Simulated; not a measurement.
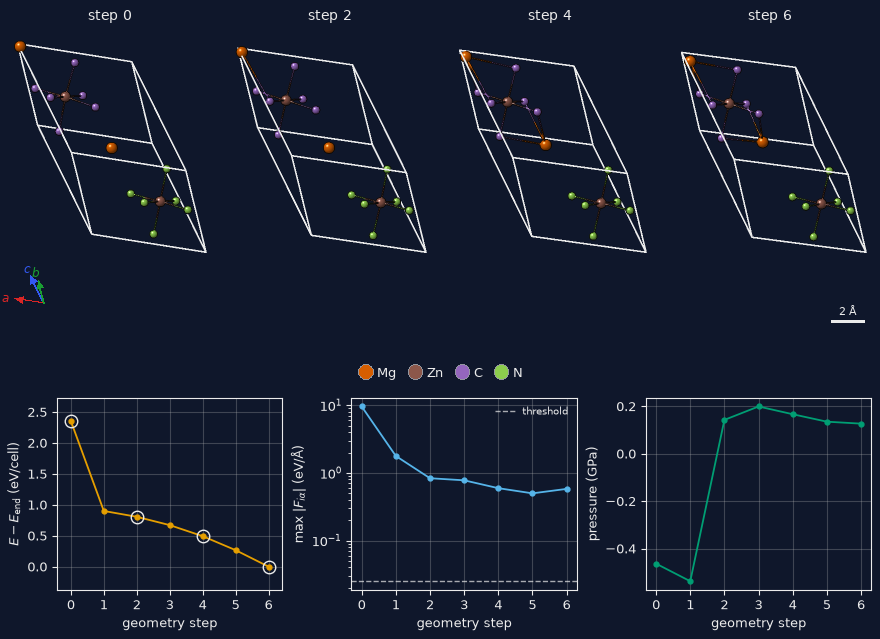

Frames of a relaxation of solid MgZnC$_{3}$N$_{3}$ (a generated structure, set up in P1) (coarse preliminary run), marked on the history of the run. The picture is a ball-and-stick view of the cell of the calculation, reduced to other axes (origin shifted), seen from a free direction. Lengths and directions refer to the drawn axes.

Computed with an electronic-structure code, DFT PBE, scalar-relativistic, plane waves, PAW. (plane-wave cutoff 420 eV; k-point mesh 4 × 4 × 4; occupations gaussian; smearing width 0.2 eV; collinear spin; cell and atoms relaxed; force threshold 0.025 eV/Å; at most 60 steps)

**What happens along the run?**

The run was cut off at its time limit before the relaxation converged, so the last structure is only a point on the way. The atom that moves furthest relative to the cell is a Mg atom (1.00 Å along [1 1 1]). Largest moves by element: Mg 1.00 Å, C 0.18 Å, N 0.12 Å, Zn 0.07 Å. The volume changes by −1.4 %, with a 7.617 → 7.542 Å (−1.0 %), b 7.708 → 7.454 Å (−3.3 %), c 7.801 → 7.692 Å (−1.4 %), α 61.5° → 63.9°, β 62.5° → 64.6°, γ 61.2° → 63.1°. Among the contacts that change: C–Mg 3.780 → 2.722 Å, C–Mg 3.767 → 2.743 Å, C–Mg 3.633 → 2.700 Å, C–Mg 3.734 → 3.057 Å. Among the angles between lasting bonds that change: Zn–C–N 175.1° → 165.5°, N–Zn–N 87.7° → 93.7°, C–Zn–C 172.2° → 178.1°. The space group stays P1 (No. 1). After 6 geometry steps the energy has fallen by 2.354 eV per cell of the calculation. The largest force component goes from 9.6 to 0.58 eV/Å. The pressure goes from −0.46 to 0.13 GPa. From step 0 to 2: a Mg atom moves most (0.25 Å), volume −1.1 %, energy −1.548 eV per cell of the calculation. From step 2 to 4: a Mg atom moves most (0.38 Å), volume −0.1 %, energy −0.313 eV per cell of the calculation. From step 4 to 6: a Mg atom moves most (0.38 Å), volume −0.1 %, energy −0.493 eV per cell of the calculation.

The PBE cell relaxation behind this (16 atoms in its input) was stopped at its time limit after 9.7 min of wall time on one thread of AMD EPYC 9R45 (Zen 5), with a peak memory of 1.5 GiB. Command: `dft run input.yaml --threads 1 --pin off --max-ram 2560MiB --backend cpu --events-out ev --progress --plain --runs-dir out`. The host was shared with other jobs. The program was a development build.
